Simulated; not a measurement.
# HgSe3: one candidate structure, part 3 of 4

Where does HgSe3 go from the start given, Cu3Pd type (P4/mmm, No. 123)?

DFT PBE, scalar-relativistic, plane waves, PAW. The steps go on from the part before.

### 4 Rough relaxation on the coarse mesh

File input.yaml:

```yaml
crystal:
  lattice:
    - [5.4401933691, 0.0, 0.0]
    - [0.0, 5.4401933691, 0.0]
    - [0.0, 0.0, 2.9403333537]
  atoms:
    - { symbol: Hg, position: [0.0, 0.0, 0.0] }
    - { symbol: Se, position: [0.0, 0.5, 0.5] }
    - { symbol: Se, position: [0.5, 0.0, 0.5] }
    - { symbol: Se, position: [0.5, 0.5, 0.0] }
basis:
  ecutwfc: 420
kpoints:
  mp_grid: { grid: [4, 4, 6] }
hamiltonian:
  xc: pbe
scf:
  occupations: { method: gaussian, width: 0.1 }
  lower_state_search: "off"
output:
  forces: true
  stress: true
  eigenvalues: true
relax:
  adjacent_minimum: "off"
  f_tol: 0.04
  max_steps: 70
  cell: { stress_tol: 0.4 }
```

The run is started by

```bash
$ dft run input.yaml --threads 1 --pin off --max-ram 2560MiB --backend cpu --events-out ev --progress --plain --runs-dir out
```

The log of the run:

```text
Warning: RAYON_NUM_THREADS=1 ignored (pool sized by the plan → 1); use --threads N
Engine: dft, aarch64-unknown-linux-gnu
Pseudopotentials: kind: paw
Pseudopotential: Hg, paw, valence charge 20, recommended cutoff 420 eV (normal), Hg.paw
Pseudopotential: Se, paw, valence charge 16, recommended cutoff 420 eV (normal), Se.paw
Functional definition: PBE
  parameter kappa = 0.804
  parameter beta = 0.06672455060314922
  exchange = pbe_x(kappa = kappa, mu = beta*pi^2/3)
  correlation = pbe_c(beta = beta)
Crystal: 4 atoms, lattice volume = 87.021 Å³
Basis set: ecut = 420 eV, 1685 PW (Γ), exchange–correlation on 80×80×40 points (8 copies of the dense FFT grid, shifted against one another)
Bands: 41, of which v1, the nominal top of the filled ones, is band 34 counted from 1 (33 counted from 0)
Symmetry: 16 space group operations
Space group: P4/mmm (ITA 123), of the structure as read, at distance tolerance 4.4e-5 Å
k-points: 24 of 96
Non-local potential: Hg, projectors of the file, l = 0: 3, l = 1: 2, l = 2: 2, l = 3: 1
Non-local potential: Se, projectors of the file, l = 0: 2, l = 1: 2, l = 2: 3, l = 3: 1
PAW form: soft (Blöchl's): semilocal exchange-correlation on the pseudo side does not see the compensation charge
PAW one-centre angular grid: Hg, 590 points (default); XC on 64 Gauss nodes
PAW one-centre angular grid: Se, 590 points (default); XC on 64 Gauss nodes
Initial density: superposition of atomic densities (neutral atoms: chi_scale 0, normalization atom), corrected by the library's trained network
Initial wavefunctions: pseudopotential atomic-orbital guess
Functional: x = pbe(κ = 0.804, μ = 0.2195149727645171), c = pbe(β = 0.06672455060314922)
SCF iter   1: F=—  HF=-30218.666955 eV  |F-HF|=—  |Δ(HF+E_count)|=         —  Δρ=2.55e-3  dr2=4.24e-3  ethr=1.77e-3  ⟨swp⟩=6.2  Hψ=3512  notcnv=0
preconditioner: auto → Kerker (q_TF=auto, 2.618 Å⁻¹)  [metal: Δε(μ)=0.020 eV  Ē_g=10.380 eV  σ=0.100 eV  W_gap=0.11  n_scr=30 (ndim 8)  ℏωp=21.8 eV  f_vac=0.000  D(μ)=3.69/eV (n_scr^D=38)]
SCF iter   2: F=—  HF=-30218.667841 eV  |F-HF|=—  |Δ(HF+E_count)|=   8.86e-4  Δρ=1.52e-3  dr2=1.65e-3  ethr=6.23e-6  ⟨swp⟩=2.0  Hψ=1382  notcnv=0
SCF iter   3: F=—  HF=-30218.667741 eV  |F-HF|=—  |Δ(HF+E_count)|=   9.94e-5  Δρ=2.23e-4  dr2=4.36e-5  ethr=2.43e-6  ⟨swp⟩=2.0  Hψ=1297  notcnv=0
SCF iter   4: F=—  HF=-30218.667710 eV  |F-HF|=—  |Δ(HF+E_count)|=   3.13e-5  Δρ=8.95e-5  dr2=5.65e-6  ethr=6.41e-8  ⟨swp⟩=2.0  Hψ=1551  notcnv=0
SCF iter   5: F=—  HF=-30218.667710 eV  |F-HF|=—  |Δ(HF+E_count)|=   1.58e-7  Δρ=2.47e-5  dr2=7.12e-7  ethr=8.31e-9  ⟨swp⟩=2.0  Hψ=1544  notcnv=0
SCF iter   6: F=—  HF=-30218.667710 eV  |F-HF|=—  |Δ(HF+E_count)|=   5.55e-8  Δρ=9.99e-6  dr2=1.44e-7  ethr=1.47e-10  ⟨swp⟩=7.4  Hψ=4207  notcnv=0
SCF iter   7: F=-30218.667710 eV  HF=-30218.667710 eV  |F-HF|=1.02e-8  |Δ(HF+E_count)|=   2.37e-8  Δρ=2.42e-6  dr2=1.41e-8  ethr=1.47e-10  ⟨swp⟩=4.4  Hψ=3427  notcnv=0
SCF 1 converged in 7 iterations: F = -30218.667710 eV  dr2 = 1.41e-8
relax step   1: F+E_penalty+E_count = -30218.66771045 eV  Δ(F+E_penalty+E_count) = +0.000e0 eV  max|allowed force component| = 7.543e-30 eV/Å  Δτ_max = 0.0000 Å  P = +1.577 GPa  Ω = 87.021 Å³  (7 SCF iters, dr2 threshold 1.00e-7 eV, accepted)
Crystal: 4 atoms, lattice volume = 90.456 Å³
Basis set: ecut = 420 eV, 1757 PW (Γ), exchange–correlation on 80×80×40 points (8 copies of the dense FFT grid, shifted against one another)
Initial density: handed on by an earlier stage of this run
Initial wavefunctions: those handed on with the density
iter 1 solved again at ethr=8.49e-6 eV; its pass at ethr=3.10e-3 eV (dr2=5.78e-3 eV) is discarded
SCF iter   1: F=—  HF=-30218.674849 eV  |F-HF|=—  |Δ(HF+E_count)|=         —  Δρ=1.18e-3  dr2=5.67e-3  ethr=8.49e-6  ⟨swp⟩=1.6  Hψ=4578  notcnv=0
preconditioner: auto → Kerker (q_TF=auto, 2.602 Å⁻¹)  [metal: Δε(μ)=0.034 eV  Ē_g=10.189 eV  σ=0.100 eV  W_gap=0.19  n_scr=30 (ndim 8)  ℏωp=21.4 eV  f_vac=0.000  D(μ)=3.76/eV (n_scr^D=38)]
SCF iter   2: F=—  HF=-30218.674358 eV  |F-HF|=—  |Δ(HF+E_count)|=   4.91e-4  Δρ=7.32e-4  dr2=2.36e-3  ethr=8.34e-6  ⟨swp⟩=1.0  Hψ=984  notcnv=0
SCF iter   3: F=—  HF=-30218.674014 eV  |F-HF|=—  |Δ(HF+E_count)|=   3.45e-4  Δρ=1.76e-4  dr2=7.08e-5  ethr=3.47e-6  ⟨swp⟩=1.1  Hψ=986  notcnv=0
SCF iter   4: F=—  HF=-30218.673960 eV  |F-HF|=—  |Δ(HF+E_count)|=   5.34e-5  Δρ=9.80e-5  dr2=1.10e-5  ethr=1.04e-7  ⟨swp⟩=2.0  Hψ=1694  notcnv=0
SCF iter   5: F=—  HF=-30218.673957 eV  |F-HF|=—  |Δ(HF+E_count)|=   3.48e-6  Δρ=3.66e-5  dr2=1.87e-6  ethr=1.62e-8  ⟨swp⟩=2.0  Hψ=1677  notcnv=0
SCF iter   6: F=-30218.673957 eV  HF=-30218.673957 eV  |F-HF|=4.12e-8  |Δ(HF+E_count)|=   1.40e-7  Δρ=1.07e-5  dr2=1.19e-7  ethr=5.88e-10  ⟨swp⟩=5.8  Hψ=4216  notcnv=0
SCF 2 converged in 6 iterations: F = -30218.673957 eV  dr2 = 1.19e-7
relax step   2: F+E_penalty+E_count = -30218.67395673 eV  Δ(F+E_penalty+E_count) = -6.246e-3 eV  max|allowed force component| = 4.832e-30 eV/Å  Δτ_max = 0.0000 Å  P = -0.865 GPa  Ω = 90.456 Å³  energy of the carried Pulay correction = -4.488e-4 eV  (6 SCF iters, dr2 threshold 4.00e-7 eV, accepted)
Crystal: 4 atoms, lattice volume = 89.190 Å³
Basis set: ecut = 420 eV, 1749 PW (Γ), exchange–correlation on 80×80×40 points (8 copies of the dense FFT grid, shifted against one another)
iter 1 solved again at ethr=1.94e-6 eV; its pass at ethr=3.10e-3 eV (dr2=1.32e-3 eV) is discarded
SCF iter   1: F=—  HF=-30218.677936 eV  |F-HF|=—  |Δ(HF+E_count)|=         —  Δρ=4.80e-4  dr2=9.41e-4  ethr=1.94e-6  ⟨swp⟩=2.0  Hψ=4288  notcnv=0
preconditioner: auto → Kerker (q_TF=auto, 2.608 Å⁻¹)  [metal: Δε(μ)=0.001 eV  Ē_g=10.264 eV  σ=0.100 eV  W_gap=0.01  n_scr=30 (ndim 8)  ℏωp=21.5 eV  f_vac=0.000  D(μ)=3.89/eV (n_scr^D=38)]
SCF iter   2: F=—  HF=-30218.677856 eV  |F-HF|=—  |Δ(HF+E_count)|=   8.06e-5  Δρ=2.91e-4  dr2=3.82e-4  ethr=1.38e-6  ⟨swp⟩=1.0  Hψ=984  notcnv=0
SCF iter   3: F=—  HF=-30218.677762 eV  |F-HF|=—  |Δ(HF+E_count)|=   9.33e-5  Δρ=6.83e-5  dr2=1.10e-5  ethr=5.61e-7  ⟨swp⟩=1.1  Hψ=987  notcnv=0
SCF iter   4: F=—  HF=-30218.677762 eV  |F-HF|=—  |Δ(HF+E_count)|=   9.11e-7  Δρ=3.17e-5  dr2=1.15e-6  ethr=1.62e-8  ⟨swp⟩=2.0  Hψ=1699  notcnv=0
iter 5 did not close the SCF: its close was put off for the readings that it lacked (scf_convergence_deferred on its scf_iter line)
SCF iter   5: F=-30218.677761 eV  HF=-30218.677761 eV  |F-HF|=2.26e-8  |Δ(HF+E_count)|=   4.28e-7  Δρ=1.26e-5  dr2=1.93e-7  ethr=1.68e-9  ⟨swp⟩=2.0  Hψ=1672  notcnv=0
SCF iter   6: F=-30218.677761 eV  HF=-30218.677761 eV  |F-HF|=7.35e-10  |Δ(HF+E_count)|=   1.84e-8  Δρ=2.62e-6  dr2=7.69e-9  ethr=2.84e-10  ⟨swp⟩=2.5  Hψ=3284  notcnv=0
SCF 3 converged in 6 iterations: F = -30218.677761 eV  dr2 = 7.69e-9
relax step   3: F+E_penalty+E_count = -30218.67776117 eV  Δ(F+E_penalty+E_count) = -3.804e-3 eV  max|allowed force component| = 1.676e-29 eV/Å  Δτ_max = 0.0000 Å  P = -0.045 GPa  Ω = 89.190 Å³  energy of the carried Pulay correction = -2.855e-4 eV  (6 SCF iters, dr2 threshold 4.00e-7 eV, accepted)
Initial wavefunctions: pseudopotential atomic-orbital guess (no wavefunctions were taken with the density)
iter 1 solved again at ethr=4.22e-8 eV; its pass at ethr=3.10e-3 eV (dr2=2.87e-5 eV) is discarded
SCF iter   1: F=—  HF=-30218.675807 eV  |F-HF|=—  |Δ(HF+E_count)|=         —  Δρ=5.52e-4  dr2=5.87e-6  ethr=4.22e-8  ⟨swp⟩=3.0  Hψ=5941  notcnv=0
preconditioner: auto → Kerker (q_TF=auto, 2.608 Å⁻¹)  [metal: Δε(μ)=0.019 eV  Ē_g=10.262 eV  σ=0.100 eV  W_gap=0.11  n_scr=30 (ndim 8)  ℏωp=21.5 eV  f_vac=0.000  D(μ)=3.88/eV (n_scr^D=38)]
SCF iter   2: F=—  HF=-30218.677452 eV  |F-HF|=—  |Δ(HF+E_count)|=   1.65e-3  Δρ=2.80e-4  dr2=1.50e-6  ethr=8.63e-9  ⟨swp⟩=2.0  Hψ=1062  notcnv=0
SCF iter   3: F=—  HF=-30218.678027 eV  |F-HF|=—  |Δ(HF+E_count)|=   5.76e-4  Δρ=4.13e-6  dr2=1.54e-9  ethr=3.76e-12  ⟨swp⟩=5.3  Hψ=4826  notcnv=0
iter 4 did not close the SCF: its close was put off for the readings that it lacked (scf_convergence_deferred on its scf_iter line)
SCF iter   4: F=-30218.678028 eV  HF=-30218.678028 eV  |F-HF|=7.28e-12  |Δ(HF+E_count)|=   1.08e-7  Δρ=6.91e-7  dr2=3.09e-10  ethr=2.26e-12  ⟨swp⟩=2.0  Hψ=1704  notcnv=0
iter 5 did not close the SCF: its close was put off for the readings that it lacked (scf_convergence_deferred on its scf_iter line)
SCF iter   5: F=-30218.678028 eV  HF=-30218.678028 eV  |F-HF|=5.82e-11  |Δ(HF+E_count)|=  8.73e-11  Δρ=3.41e-7  dr2=9.04e-11  ethr=1.00e-12  ⟨swp⟩=2.8  Hψ=1662  notcnv=0
SCF iter   6: F=-30218.678028 eV  HF=-30218.678028 eV  |F-HF|=0.00e0  |Δ(HF+E_count)|=  8.00e-11  Δρ=8.81e-8  dr2=9.23e-12  ethr=1.00e-12  ⟨swp⟩=2.0  Hψ=2758  notcnv=0
SCF 4 converged in 6 iterations: F = -30218.678028 eV  dr2 = 9.23e-12
relax step   4: F+E_penalty+E_count = -30218.67802755 eV  Δ(F+E_penalty+E_count) = -2.664e-4 eV  max|allowed force component| = 2.268e-29 eV/Å  Δτ_max = 0.0000 Å  P = -0.047 GPa  Ω = 89.190 Å³  stress off target by 7.12e-2 GPa  SCF on the basis re-selected at this cell (its energy is not comparable with the rows above)  (6 SCF iters)
basis re-selected at this cell: Δ(F+E_penalty+E_count) = -2.664e-4 eV, ΔP = -0.002 GPa vs the last step (what re-selecting the basis moved, of the pressure what is left beyond the Pulay correction that the steps carried, after the strain that the cell walked since its last selection, with what the two solves' SCF thresholds leave and, on support functions, any second-order correction that the steps lacked; it is no measure of the basis error at this ecutwfc). This SCF's stress stands 7.12e-2 GPa from its target on what of the cell is left free (relax.cell.stress_tol is 4.00e-1 GPa) and its largest allowed force component is 2.27e-29 eV/Å (relax.f_tol is 4.00e-2 eV/Å): within both
SCF converged after 6 iterations
Free energy (F): -30218.678028 eV
Harris-Foulkes:  -30218.678028 eV  (|F-HF|=0.00e0)
Internal energy: -30218.658644 eV  (E = F + TS)
E sigma→0 (E₀):  -30218.668336 eV
Entropy (-TS):   -0.019384 eV (-4.846 meV/atom)
Fermi energy:    11.053381 eV
--- Per-component energies (eV) ---
  E_band       = -1477.225557
  E_kinetic    = 952.297596
  E_local      = -9036.014150  (includes V_loc(G=0)·N_el)
  E_nonlocal   = -1709.317858
  E_hartree    = 4329.435947
  E_xc         = -529.672416
  E_vxc        = -552.423171  (∫ρ·V_xc dr)
  E_paw        = -15681.326403  (= ΣΔE_a)
  E_vpaw       = 209.361032  (= ΣTr[D̂ρ^β])
  E_aug_tail   = -0.000819  (compensation charges beyond the density's cutoff)
  E_ewald      = -8544.060541
  E_smearing   = -0.019384  (= −TS)
  E_closure    = 0.000000  (closes the sum)
  Σ components = -30218.678028   (vs F -30218.678028, Δ=0.00e0)
--- Forces (eV/Å), atoms counted from 1 ---
  atom   1  Hg     0.00000000     0.00000000     0.00000000
  atom   2  Se    -0.00000000     0.00000000     0.00000000
  atom   3  Se    -0.00000000    -0.00000000    -0.00000000
  atom   4  Se    -0.00000000    -0.00000000    -0.00000000
  max |Σ_I F_I| component: 1.74e-29 eV/Å
--- Stress (GPa, compression-positive) ---
       -0.071237       0.000000      -0.000000
        0.000000      -0.071237      -0.000000
       -0.000000      -0.000000       0.000318
  P = ⅓ Tr σ = -0.0474 GPa (-0.474 kbar)
--- Band table (eV; the first three rows and the last of 24) ---
  k-point 0: bands = ["-103.4037", "-51.8854", "-51.8468", "-51.8468", "-37.2774", "-37.2565", "-37.2565", "-37.2245", "-37.2226", "-37.0043", "-37.0041", "-36.9930", "-36.9930", "-36.9272", "-36.9272", "-36.8978", "-36.8972", "-36.8830", "-36.8828", "-3.9149", "-2.1880", "-1.0049", "3.4058", "4.6332", "4.9143", "5.1382", "5.1382", "5.3784", "5.3784", "7.6280", "8.1618", "8.1618", "11.9154", "13.2832", "13.3037", "13.3037", "14.2323", "15.8272", "18.5825", "19.8747", "19.8747"]
  k-point 1: bands = ["-103.4033", "-51.8993", "-51.8457", "-51.8457", "-37.2739", "-37.2573", "-37.2573", "-37.2244", "-37.2225", "-37.0012", "-37.0010", "-36.9939", "-36.9939", "-36.9281", "-36.9281", "-36.8978", "-36.8972", "-36.8825", "-36.8823", "-3.5281", "-1.8579", "-0.7728", "3.9149", "4.6407", "4.6407", "4.6805", "4.8759", "5.9764", "5.9764", "7.6232", "8.7341", "8.7341", "9.9366", "11.1339", "12.1434", "12.9426", "12.9426", "16.2006", "18.8568", "18.8568", "21.2429"]
  k-point 2: bands = ["-103.4025", "-51.9270", "-51.8435", "-51.8435", "-37.2671", "-37.2591", "-37.2591", "-37.2242", "-37.2224", "-36.9957", "-36.9957", "-36.9951", "-36.9949", "-36.9299", "-36.9299", "-36.8976", "-36.8970", "-36.8815", "-36.8813", "-2.4450", "-1.0223", "-0.4306", "4.0751", "4.0751", "4.6299", "4.7372", "4.7766", "6.6804", "7.2715", "7.2715", "8.3953", "8.5616", "9.9987", "9.9987", "10.1756", "11.4720", "11.4720", "16.7035", "16.7035", "16.9292", "17.3126"]
  k-point 23: bands = ["-103.4021", "-51.9408", "-51.8424", "-51.8424", "-37.2636", "-37.2600", "-37.2600", "-37.2242", "-37.2224", "-36.9966", "-36.9964", "-36.9919", "-36.9919", "-36.9309", "-36.9308", "-36.8973", "-36.8973", "-36.8809", "-36.8809", "-0.8665", "-0.8145", "-0.8145", "4.4011", "4.4011", "4.7218", "4.8360", "5.2366", "5.2469", "5.5914", "5.5914", "7.6628", "10.1231", "10.7582", "10.8401", "11.2805", "11.2805", "11.7703", "16.5041", "17.6524", "17.6524", "18.0994"]
--- Relaxed structure (3 steps of the walk, 3 accepted, 1 SCFs on fresh bases) ---
  F+E_penalty+E_count = -30218.67802755 eV   max|allowed force component| = 2.268e-29 eV/Å   (the final SCF, on the basis selected at the relaxed cell)
  cell:  # Å, volume = 89.1901 Å³
    - [5.481359448563446, -2.364357120291031e-34, 0.0]
    - [-2.364357120291031e-34, 5.481359448563446, 0.0]
    - [0.0, 0.0, 2.9685202594181517]
  atoms:
    - { symbol: Hg, position: [1.7458927854646066e-36, 3.6732892763488017e-38, 0.0] }
    - { symbol: Se, position: [-5.3586808266735765e-37, 0.49999999999999994, 0.5000000000000001] }
    - { symbol: Se, position: [0.49999999999999994, -1.6205687983891825e-37, 0.5000000000000001] }
    - { symbol: Se, position: [0.49999999999999994, 0.49999999999999994, 0.0] }
```

Wall time 24 s (1 thread of Arm Neoverse V1, shared host); peak memory 0.38 GiB.

Step by step:

| step | E - E(step 1) (eV/cell) | largest force component (eV/Å) | pressure (GPa) | volume (Å³) |
| --- | --- | --- | --- | --- |
| 1 | 0.0000 | 0.0000 | 1.58 | 87.02 |
| 2 | -0.0062 | 0.0000 | -0.86 | 90.46 |
| 3 | -0.0101 | 0.0000 | -0.04 | 89.19 |
| 4 | -0.0103 | 0.0000 | -0.05 | 89.19 |

Step 1 is the start. Step 4 repeats the geometry before it on a plane-wave basis chosen anew for that cell, so its energy need not be comparable with the rows above.

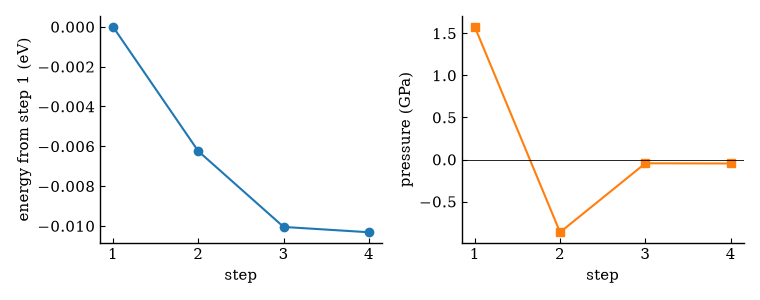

Energy and pressure along the relaxation.

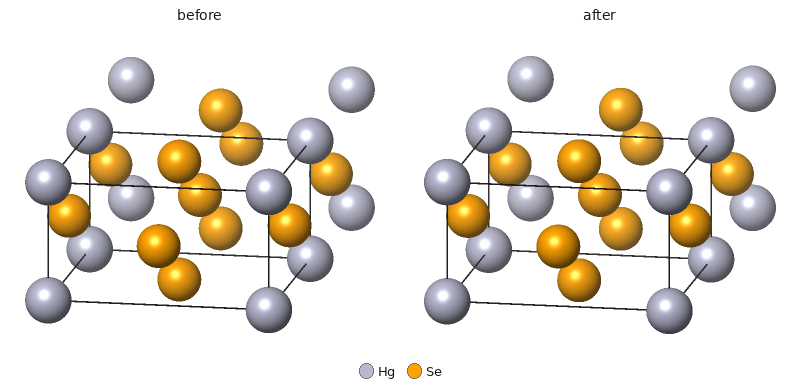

Before and after, at one scale. The change is too small to see at this scale.

|  | before | after | change |
| --- | --- | --- | --- |
| a (Å) | 5.440 | 5.481 | +0.8 % |
| b (Å) | 5.440 | 5.481 | +0.8 % |
| c (Å) | 2.940 | 2.969 | +1.0 % |
| volume (Å³/atom) | 21.76 | 22.30 | +2.5 % |
| shortest distance (Å) | 2.940 | 2.969 | +1.0 % |
| space group (0.01 Å) | P4/mmm | P4/mmm | same |

The run keeps the 16 symmetry operations of the start, so it could not have lowered the symmetry.

(Part 3 of 4 ends here.)
